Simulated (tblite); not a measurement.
Molecular dynamics, with input and output: C4H12O3Si2

C4H12O3Si2, computed with GFN2-xTB Langevin dynamics, gas phase (tblite 0.8.0).

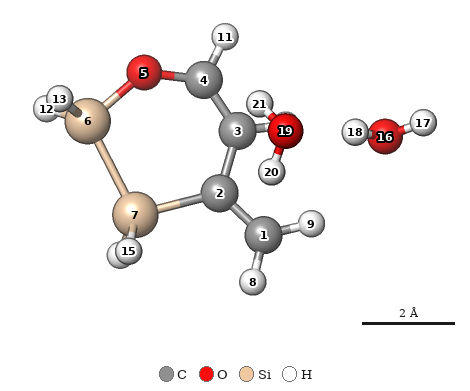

The structure as given in the input (ball-and-stick view, seen at a tilt; atoms are numbered from 1 in the order of the input).

**The input**
```
{"job": {"kind": "md", "xc": "GFN2-xTB", "basis": "xTB", "temperature": 300.0, "steps": 2000}, "charge": 0, "multiplicity": 1, "parts": [{"atoms": "0-14", "charge": 0, "multiplicity": 1}, {"atoms": "15-17", "charge": 0, "multiplicity": 1}, {"atoms": "18-20", "charge": 0, "multiplicity": 1}]}
C      2.392161     0.689956    -0.098287
C      1.086281     0.395169    -0.088403
C      0.133753     1.488435     0.059112
C     -1.181724     1.439549     0.292213
O     -1.973885     0.369065     0.476192
Si    -1.756074    -1.235027     0.202291
Si     0.482369    -1.399509    -0.288783
H      3.139514    -0.078266    -0.206422
H      2.748501     1.704111     0.005064
H      0.563689     2.479425    -0.007527
H     -1.744502     2.362820     0.384839
H     -2.692519    -1.553622    -0.878732
H     -2.249721    -1.809367     1.454050
H      0.797170    -1.827622    -1.660258
H      1.289595    -2.234521     0.618233
O      2.239848     3.793804     1.482808
H      2.523904     4.548257     2.000418
H      1.942782     3.120070     2.116181
O      1.293560     1.600092     2.968014
H      1.812158     0.953175     2.479706
H      0.401566     1.559804     2.610472
```

The first line tells a small driver script what to run in tblite; the rest is the geometry in Å.

Run on 1 CPU thread, shared host.

Run as:
```bash
OMP_NUM_THREADS=1 python <driver script> task.json out
```

**Log**
```
t/fs     T/K      E/eV
    0.0   271.6   -824.76461
   75.0   161.1   -824.16547
  150.0   223.5   -824.15354
  225.0   224.8   -824.10882
  300.0   350.9   -824.23874
  375.0   329.3   -824.16007
  450.0   388.0   -824.14388
  525.0   385.6   -824.18048
  600.0   282.2   -824.03155
  675.0   228.2   -823.93152
  750.0   245.2   -823.93583
  825.0   239.6   -823.89127
  900.0   260.4   -823.79759
  975.0   268.8   -823.85735
```

**Trajectory as extended XYZ (Å, eV, eV/Å), 10 of the 14 frames kept, from step=0 to step=1950**
```
21
Properties=species:S:1:pos:R:3:forces:R:3 step=0 time_fs=0.0 energy=-824.76461 temperature=271.6
C     1.8565   -0.0894   -0.7612   -0.0010  -0.0020   0.0030
C     0.5506   -0.3842   -0.7513   -0.0020   0.0000   0.0000
C    -0.4019    0.7091   -0.6038   -0.0040   0.0040  -0.0050
C    -1.7174    0.6602   -0.3707   -0.0040   0.0010   0.0040
O    -2.5095   -0.4103   -0.1867   -0.0040  -0.0010  -0.0140
Si   -2.2917   -2.0144   -0.4606    0.0030  -0.0030   0.0010
Si   -0.0533   -2.1788   -0.9517    0.0080  -0.0040  -0.0020
H     2.6039   -0.8576   -0.8693    0.0030  -0.0020   0.0000
H     2.2129    0.9248   -0.6578    0.0020  -0.0010   0.0020
H     0.0280    1.7001   -0.6704    0.0060   0.0050  -0.0010
H    -2.2801    1.5835   -0.2781    0.0020   0.0050   0.0080
H    -3.2282   -2.3329   -1.5416   -0.0010  -0.0030  -0.0080
H    -2.7854   -2.5887    0.7911   -0.0010  -0.0080   0.0110
H     0.2615   -2.6069   -2.3232   -0.0020  -0.0030   0.0040
H     0.7540   -3.0138   -0.0447   -0.0090   0.0080  -0.0030
O     1.7042    3.0145    0.8199   -0.0040   0.0030  -0.0090
H     1.9883    3.7689    1.3375   -0.0010  -0.0060   0.0080
H     1.4071    2.3407    1.4533    0.0110   0.0100  -0.0010
O     0.7579    0.8208    2.3051   -0.0030  -0.0070   0.0030
H     1.2765    0.1739    1.8168   -0.0060   0.0070  -0.0020
H    -0.1341    0.7805    1.9476    0.0090  -0.0030   0.0010
21
Properties=species:S:1:pos:R:3:forces:R:3 step=150 time_fs=75.0 energy=-824.16547 temperature=161.1
C     1.7571    0.0487   -0.6531    0.8660  -1.0660  -0.5280
C     0.4840   -0.2852   -0.5551   -2.7730  -0.3500  -0.1220
C    -0.5791    0.7843   -0.4416    1.2650  -1.6120  -0.3460
C    -1.9085    0.7424   -0.3860    0.7990  -0.1270   0.7430
O    -2.6282   -0.3709   -0.1944   -0.9130   0.5550  -0.3460
Si   -2.3696   -1.9622   -0.3580   -0.6140  -0.5490  -0.1690
Si   -0.1700   -2.1151   -0.7812    1.3620   0.2930  -0.4740
H     2.4448   -0.8180   -0.7224   -0.0980   1.0620   0.0110
H     2.0954    1.0603   -0.7956    0.2050  -0.0930   0.3230
H    -0.1079    1.7114   -0.4010    0.4150   1.6230  -0.1480
H    -2.4033    1.7010   -0.2280   -0.4410  -0.4340  -0.2150
H    -3.2600   -2.6120   -1.3708    0.2060   0.4530   0.1870
H    -2.8591   -2.3823    0.9291   -0.1810  -0.2260   0.4640
H     0.0047   -2.5022   -2.2423    0.1180   0.1890   0.6300
H     0.7383   -2.9654    0.0343   -0.2560   0.1260  -0.1830
O     1.8412    2.7820    0.6080    0.1550   1.2470   0.9490
H     1.9602    3.6708    1.0513   -0.1760  -1.5480  -0.6160
H     1.7870    2.1008    1.3049   -0.0110   0.3580  -0.1720
O     0.7187    0.6865    2.4245   -0.2500   0.4890   0.2210
H     0.5346    0.2034    1.6185    0.0730  -0.2280  -0.2560
H    -0.0715    1.2211    2.5830    0.2490  -0.1610   0.0490
21
Properties=species:S:1:pos:R:3:forces:R:3 step=450 time_fs=225.0 energy=-824.10882 temperature=224.8
C     1.7829   -0.3133   -0.7572   -1.8590   0.0880  -0.2810
C     0.4089   -0.3936   -0.6568    1.4920  -0.5070  -0.1650
C    -0.4964    0.7388   -0.5212    0.0880   0.9980  -0.3180
C    -1.8622    0.7530   -0.4611    0.9000  -0.3800   0.2540
O    -2.7318   -0.2796   -0.3849    0.0790  -0.1450  -0.0800
Si   -2.5885   -1.9487   -0.1995    0.8630   1.2190   1.2860
Si   -0.4114   -2.0794   -0.8782    0.8740  -0.9180  -0.5120
H     2.5164   -1.0878   -0.9914   -0.9800  -0.1550   0.3630
H     2.2486    0.6346   -0.7644    0.2870   1.0130   0.2250
H     0.0139    1.7406   -0.5960   -0.7240  -0.9510   0.1100
H    -2.3752    1.7130   -0.3683    0.1180  -0.2560  -0.1620
H    -3.7401   -2.5249   -0.8263   -0.3730  -0.0140  -0.2120
H    -2.5981   -2.0822    1.3290   -0.2240  -0.0710  -0.8100
H    -0.1747   -2.2908   -2.3290   -0.2380  -0.0970   0.0320
H     0.5476   -3.0452   -0.2666   -0.3760   0.1270   0.0270
O     2.2988    2.7079    0.9648    0.7320   0.3860  -0.4900
H     2.2643    3.6639    0.9553    0.1480   0.1280  -0.0210
H     1.4623    2.4378    1.3211   -0.7970  -0.3810   0.4720
O     0.2632    1.3004    2.1826   -0.3110  -0.8020  -0.8440
H    -0.2044    0.8569    1.4286    0.0310   0.6670   0.6850
H     1.0649    0.7732    2.2059    0.2700   0.0520   0.4430
21
Properties=species:S:1:pos:R:3:forces:R:3 step=600 time_fs=300.0 energy=-824.23874 temperature=350.9
C     1.5709   -0.1764   -0.6325    0.3690   0.6440  -0.3330
C     0.2852   -0.4919   -0.8023    0.4420   0.4960  -0.2990
C    -0.6259    0.6478   -0.7964   -1.8170  -0.6800  -0.1840
C    -1.9869    0.6122   -0.7168    1.2420   0.9730  -0.1370
O    -2.8317   -0.4060   -0.5409    0.2710   0.7930  -0.2660
Si   -2.3600   -1.9051   -0.2033    1.4080  -0.8580   1.7220
Si   -0.2902   -2.2390   -1.1700   -0.3210  -0.7770   1.0700
H     2.3872   -0.8713   -0.6519   -0.0360  -0.1800   0.0460
H     1.8336    0.8817   -0.5779    0.2540  -0.3620   0.3100
H    -0.1524    1.6052   -0.9582   -0.1980   0.0960   0.1120
H    -2.5275    1.5512   -0.7757    0.0260   0.0990   0.0060
H    -3.4790   -2.5701   -0.7078   -1.2360  -0.7780  -0.3470
H    -2.1990   -1.9550    1.3503   -0.2540  -0.0260  -1.0440
H    -0.3192   -2.8548   -2.4844    0.0960   0.2690  -0.4770
H     0.6204   -3.1698   -0.4286   -0.2060   0.3270  -0.1360
O     2.2950    2.8588    0.8245   -0.2030  -1.1430  -0.0270
H     2.4309    3.7828    0.8145    0.2130   1.2270  -0.0120
H     1.6471    2.6784    1.5222    0.0790   0.0030   0.0410
O     0.2154    1.6621    2.2552    0.1400  -0.2450  -0.2500
H     0.2002    1.4988    1.3017   -0.2300   0.0190   0.0750
H     0.5177    0.8305    2.6315   -0.0400   0.1060   0.1300
21
Properties=species:S:1:pos:R:3:forces:R:3 step=900 time_fs=450.0 energy=-824.14388 temperature=388.0
C     1.4752    0.0393   -1.3497   -2.7250   0.6660   0.4330
C     0.1967   -0.3592   -1.0529    1.3850  -0.6450  -0.2680
C    -0.8506    0.5928   -0.9497   -0.4240   0.7150   0.3800
C    -2.1454    0.5280   -0.6074    0.3960   0.0270  -0.0030
O    -2.8673   -0.5711   -0.3827   -0.0990  -0.4010   0.1660
Si   -2.4605   -2.1745   -0.5757   -0.2290   0.8130  -0.2010
Si   -0.2069   -2.2045   -0.7948    0.2570   0.3870  -0.3150
H     2.1342   -0.7615   -1.5007    1.2420  -0.1050  -0.1050
H     1.6547    1.1239   -1.4625    0.3760  -1.0250  -0.1020
H    -0.5003    1.5763   -1.1369    0.1690   1.0100  -0.0440
H    -2.6864    1.4689   -0.4590   -0.0960  -0.4440  -0.2000
H    -3.2915   -2.5292   -1.7035   -0.2120  -0.2300  -0.2440
H    -2.9345   -2.7101    0.6632   -0.3610  -0.2980   0.5450
H     0.2800   -2.7369   -2.0744    0.1190  -0.3830   0.1440
H     0.4211   -2.6951    0.4421    0.2170  -0.0630  -0.1560
O     2.2066    2.7574    0.5864   -0.5250   0.9950  -0.2360
H     2.9557    2.2391    0.3954    1.5100  -0.5450  -0.4740
H     1.6546    2.1335    1.0240   -1.0100  -0.4330   0.7810
O     0.2383    1.7828    2.6948    0.5210  -0.8850   0.3070
H    -0.4200    1.1255    2.9090   -0.0340  -0.3730   0.1780
H    -0.2535    2.4744    2.3040   -0.4780   1.2170  -0.5860
21
Properties=species:S:1:pos:R:3:forces:R:3 step=1050 time_fs=525.0 energy=-824.18048 temperature=385.6
C     1.3697   -0.1707   -1.1887    2.1530  -0.5300  -0.8290
C     0.1147   -0.4508   -0.9264   -0.1480  -1.3550   0.1320
C    -0.8803    0.5411   -0.7703   -1.0640   0.8280   0.3990
C    -2.1980    0.3799   -0.5719    0.9200   0.3260   0.0360
O    -2.9366   -0.7123   -0.5062   -0.8300   0.0260   0.0870
Si   -2.5433   -2.2508   -0.7263   -0.5620  -1.2540  -0.6030
Si   -0.3320   -2.2376   -0.5198    0.7830  -0.1080   0.9270
H     2.1474   -0.9626   -1.2949   -0.8150   0.6540   0.1840
H     1.7267    0.7973   -1.4721    0.0180   0.4880   0.0070
H    -0.5482    1.5634   -0.6791    0.1450   0.1740  -0.2700
H    -2.8056    1.2348   -0.4234   -0.4660   0.8780   0.1150
H    -3.1308   -2.6129   -2.0160   -0.1020   0.0000  -0.0690
H    -3.1488   -3.0649    0.3064   -0.3770   0.0840   0.2610
H     0.3694   -3.2924   -1.2368    0.2850   0.0350  -0.0560
H     0.0036   -2.2312    0.9479    0.0740  -0.2710  -0.3990
O     2.1270    2.6456    0.6020   -0.2530   0.4350  -0.7750
H     2.1906    1.8528    0.0678   -0.0480  -0.1200   0.0100
H     2.4770    2.4273    1.4486    0.2510  -0.2380   0.8440
O     0.5300    1.9116    2.8656    0.0250   0.5820  -0.3980
H    -0.2182    1.8383    3.4515   -0.2010  -0.0840   0.1870
H     0.3704    2.7072    2.3240    0.2140  -0.5490   0.2080
21
Properties=species:S:1:pos:R:3:forces:R:3 step=1350 time_fs=675.0 energy=-823.93152 temperature=228.2
C     0.9364   -0.6640   -1.2643    1.6950   1.4710  -2.0910
C    -0.1965   -0.6736   -0.5918    0.4280  -0.6490   0.3320
C    -1.0465    0.4368   -0.2125    0.5850   0.8630  -0.2420
C    -2.3577    0.4062   -0.3437   -1.7040  -0.5440   0.0600
O    -3.1025   -0.6690   -0.7115   -0.0510  -0.1830  -0.2110
Si   -2.8992   -2.3191   -0.5046   -0.8810   0.9150   0.4570
Si   -0.7324   -2.2993    0.1427    0.6670  -1.6090   0.7400
H     1.5694   -1.4800   -1.6683   -0.9980   0.1180   0.9800
H     1.3237    0.2644   -1.7549   -0.4210  -0.3180   0.5930
H    -0.6943    1.4063    0.1203    0.5620  -0.1950  -0.1900
H    -3.0025    1.2764   -0.1262    0.4410  -0.4750  -0.0940
H    -3.3109   -2.9822   -1.7384    0.0270   0.1700  -0.1290
H    -3.9589   -2.5516    0.5095    0.2630  -0.1230  -0.1790
H     0.0408   -3.5413   -0.3701   -0.3490   0.9330   0.3500
H    -0.3569   -2.0389    1.5768   -0.2320  -0.3330  -0.3580
O     2.2112    2.2602    0.4008    0.0420   0.9970   0.4050
H     1.8536    1.3963    0.2535    0.1050  -0.6860  -0.3240
H     3.1108    2.3546    0.0738   -0.2590  -0.3740  -0.0170
O     0.2653    2.4570    3.1196   -0.1560   1.2890  -0.0780
H     0.1336    3.4449    3.1751    0.3190  -1.5880  -0.2440
H     0.7543    2.2604    2.3075   -0.0830   0.3210   0.2420
21
Properties=species:S:1:pos:R:3:forces:R:3 step=1500 time_fs=750.0 energy=-823.93583 temperature=245.2
C     1.0910   -0.9335   -0.8663   -0.5340  -1.2130   0.3390
C    -0.1562   -0.9618   -0.3522    1.1200  -0.8410   0.9910
C    -0.9980    0.2170   -0.3027   -0.9750  -0.0540  -1.3680
C    -2.3302    0.2620   -0.5589    0.8500  -0.2390   1.0080
O    -3.1892   -0.7816   -0.4663   -0.1520   2.1430   0.0440
Si   -2.8194   -2.3213   -0.3321   -0.8010  -1.7830  -0.7460
Si   -0.7649   -2.5434    0.5190    1.4460  -0.7160   0.1360
H     1.7818   -1.8246   -0.9336   -1.1070   1.2210   0.1980
H     1.3749   -0.0442   -1.3466    0.7630   0.8460  -0.5860
H    -0.4800    1.1448   -0.4093    0.2130   0.5290   0.0120
H    -2.8215    1.2147   -0.7209   -0.0810  -0.1080   0.1020
H    -2.7366   -2.5497   -1.8069   -0.1430  -0.5780   0.2670
H    -3.9625   -2.9223    0.3791    0.0960   0.2390  -0.2480
H     0.0620   -3.6044   -0.2177   -0.4620   0.4110   0.5670
H    -0.4123   -2.6338    1.9866   -0.1980   0.1770  -0.6960
O     2.0030    2.2420    0.5552    0.9600  -0.0850  -0.6000
H     2.4260    1.3748    0.4525   -0.4780   0.1090   0.2430
H     2.6904    2.8360    0.2032   -0.5830  -0.0250   0.3180
O     0.2764    2.0749    2.8882   -0.2920   0.1330  -0.5270
H    -0.6741    2.2123    2.7851    0.2900  -0.0600   0.0870
H     0.6503    2.2181    1.9991    0.0680  -0.1070   0.4600
21
Properties=species:S:1:pos:R:3:forces:R:3 step=1800 time_fs=900.0 energy=-823.79759 temperature=260.4
C     1.3592   -1.4834   -0.2455   -0.1430  -0.3690  -0.7250
C     0.0475   -1.4593   -0.1438   -2.5890   1.6320   0.4270
C    -0.6990   -0.1157   -0.3609   -0.2620  -2.9350   0.1340
C    -2.0095    0.1270   -0.4071   -0.4320   0.1520   0.1540
O    -3.0496   -0.7207   -0.2169    0.5180  -0.1260  -0.0690
Si   -2.9950   -2.3607   -0.1107    0.3100   0.2820  -0.5210
Si   -0.9477   -2.9054    0.6493    1.2770  -0.4610  -0.5540
H     1.8206   -2.4415   -0.0949    0.5850   0.2200  -0.0040
H     1.8200   -0.6271   -0.6830    0.7730   0.0020   0.1290
H    -0.0936    0.6922   -0.5820    1.1450   1.2060  -0.2380
H    -2.4054    1.1457   -0.5623    0.4070  -0.4350   0.0090
H    -3.0896   -2.9940   -1.4177    0.0360  -0.0150  -0.5290
H    -4.2938   -2.4804    0.3910   -1.3160  -0.2320   0.8610
H    -0.4039   -4.2697    0.1386   -0.3860   0.9220   0.3440
H    -0.4438   -2.7304    1.9998   -0.1750  -0.2010   0.5460
O     1.7710    1.3568    0.2338    1.1270   1.1580   0.4170
H     2.2683    1.3126    1.0817   -0.6120   0.0290  -0.8090
H     2.0735    2.1808   -0.2129   -0.3360  -0.8130   0.5020
O    -0.3450    1.5671    2.6494    0.2690  -1.2380  -2.0490
H    -1.2250    1.4093    2.9606   -0.5650   0.0770   0.4620
H    -0.3370    1.0231    1.7868    0.3700   1.1440   1.5120
21
Properties=species:S:1:pos:R:3:forces:R:3 step=1950 time_fs=975.0 energy=-823.85735 temperature=268.8
C     1.2502   -1.9194    0.1165    2.7950   1.7640  -1.0640
C    -0.0253   -1.7392    0.2270   -2.2690   0.8930  -0.5430
C    -0.5960   -0.4758   -0.1795    0.4520   1.5190  -0.8040
C    -1.8640   -0.0891   -0.3473    0.4870   0.5110   0.6790
O    -2.9116   -0.8163   -0.0003   -1.2850   0.0930  -0.0040
Si   -3.1731   -2.4271   -0.3393    0.1780   0.8340  -0.7570
Si   -1.2265   -3.0681    0.6335   -0.2110  -2.1830   0.5980
H     1.7056   -2.8650    0.1887    0.5970  -0.5390   0.3380
H     1.8407   -1.0065   -0.2119   -0.1970  -1.4410   0.4620
H     0.0766    0.2927   -0.5946    0.1610  -0.5590   0.4100
H    -2.0705    0.9718   -0.6142   -0.1180  -0.8830  -0.0690
H    -3.3561   -2.3210   -1.8138    0.0860  -0.4290   0.2000
H    -4.4715   -2.5369    0.2494   -0.4830  -0.1470   0.3310
H    -0.6946   -4.4399    0.3582   -0.0760   0.3730  -0.2000
H    -1.2775   -3.1372    2.0944   -0.1830   0.1610   0.3440
O     1.9974    1.9484    0.0910    0.3460  -0.0910   0.7150
H     1.1158    1.6112    0.2650   -0.0680   0.0270   0.0110
H     2.4579    1.8747    0.9476   -0.2170   0.1190  -0.6140
O    -0.8491    1.4139    2.6114   -0.1510  -0.1150  -0.1230
H    -1.5146    0.8203    3.0146    0.4280   0.6160  -0.8350
H    -1.0512    1.6638    1.6875   -0.2730  -0.5230   0.9230
```

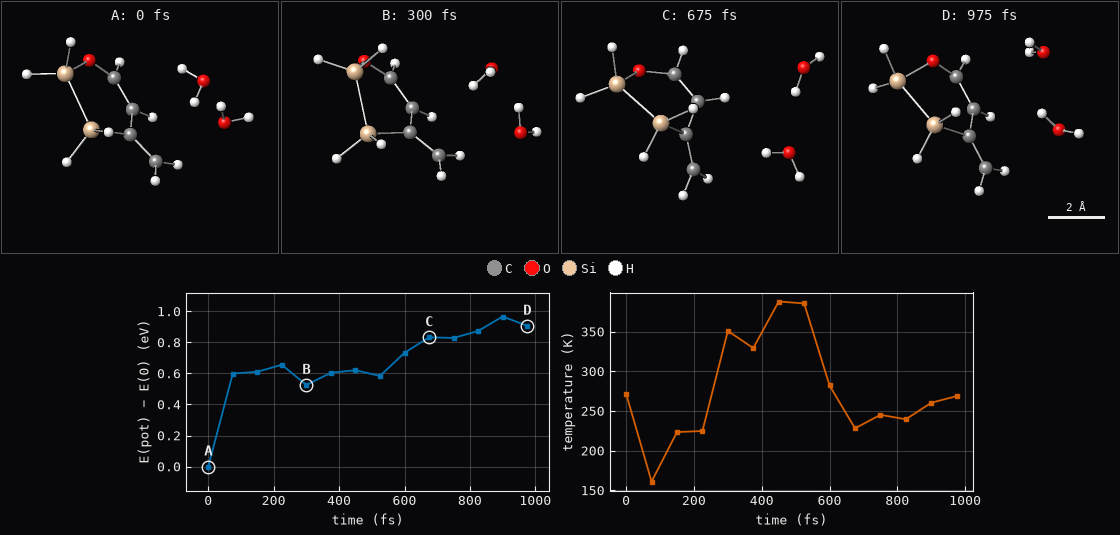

Frames of the molecular dynamics (ball-and-stick, seen at a tilt) above the curves, on which the letters mark them. The trajectory kept here has 14 frames over 975 fs. The temperature starts at 272 K, ranges from 161 to 388 K and averages 273 K over the second half. The potential energy ends 0.907 eV above its first value. After an unweighted best fit of the last frame on the first, the root-mean-square displacement is 0.86 Å, and H20 has moved furthest (1.83 Å).

**Key numbers**

```json
{"quantity": "outcome", "value": "finished"}
{"quantity": "mean temperature over the second half", "value": "273 K"}
{"quantity": "trajectory", "value": "14 frames kept, 975 fs"}
{"quantity": "wall time", "value": "38 s"}
{"quantity": "peak memory", "value": "0.27 GiB"}
```

Hardware used: one thread of Arm Neoverse N1. The machine was shared with other jobs.
